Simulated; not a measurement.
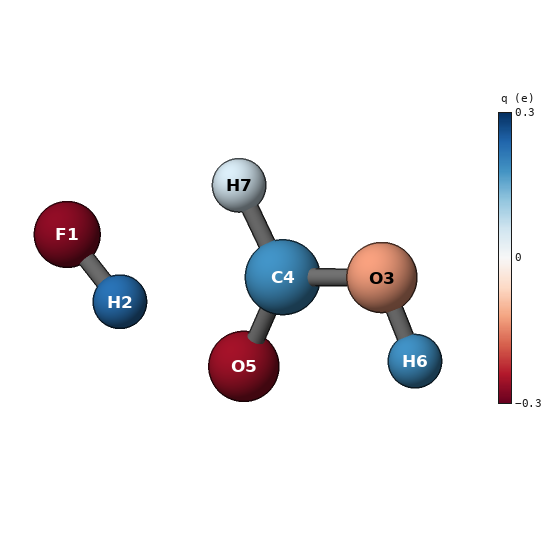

Atoms are coloured by their Mulliken charges. The computed structure is the end point of a PBE-D4/def2-SVP optimisation. No frequency run is at hand to confirm it as a minimum. Properties computed with RKS PBE-D4/def2-SVP.

List the Mulliken charges.

```json
{"atom": "F1", "value (e)": "−0.27"}
{"atom": "H2", "value (e)": "0.23"}
{"atom": "O3", "value (e)": "−0.13"}
{"atom": "C4", "value (e)": "0.18"}
{"atom": "O5", "value (e)": "−0.25"}
{"atom": "H6", "value (e)": "0.19"}
{"atom": "H7", "value (e)": "0.05"}
```

Mulliken values depend strongly on the basis set and can even reverse the polarity of a bond.

The run behind this (7 atoms in its input) took 6.5 s of wall time on 4 threads of Intel Xeon Platinum 8488C. The host was shared, so the time is rough. The program was a development build.
